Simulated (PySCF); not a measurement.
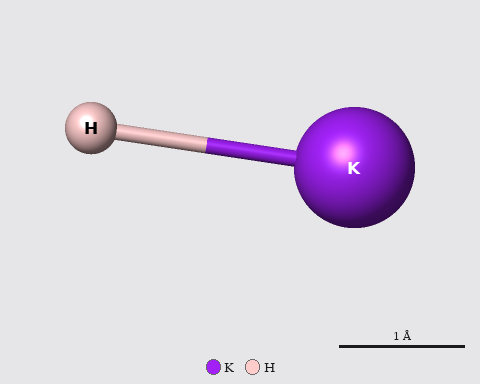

A diatomic species, drawn at its CCSD(T)/STO-3G bond length. The species is neutral and a spin singlet. Program: PySCF 2.14.0; non-relativistic.

Give the equilibrium distance, the harmonic wavenumber and the dissociation energy to ground-configuration atoms with CCSD(T)/STO-3G; LC-wPBE/STO-3G; PBE/STO-3G; SCS-MP2/STO-3G; r2SCANh/STO-3G.

The species is KH.

```json
{"level": "CCSD(T)/STO-3G", "r_e (Å)": "2.140", "ω_e (cm⁻¹)": "1389", "D_e (eV)": "1.63"}
{"level": "LC-wPBE/STO-3G", "r_e (Å)": "2.081", "ω_e (cm⁻¹)": "1569", "D_e (eV)": "1.86"}
{"level": "PBE/STO-3G", "r_e (Å)": "2.124", "ω_e (cm⁻¹)": "1410", "D_e (eV)": "2.10"}
{"level": "SCS-MP2/STO-3G", "r_e (Å)": "2.109", "ω_e (cm⁻¹)": "1518", "D_e (eV)": "1.35"}
{"level": "r2SCANh/STO-3G", "r_e (Å)": "2.111", "ω_e (cm⁻¹)": "1482", "D_e (eV)": "1.85"}
```

The run warned: large T1 diagnostic.
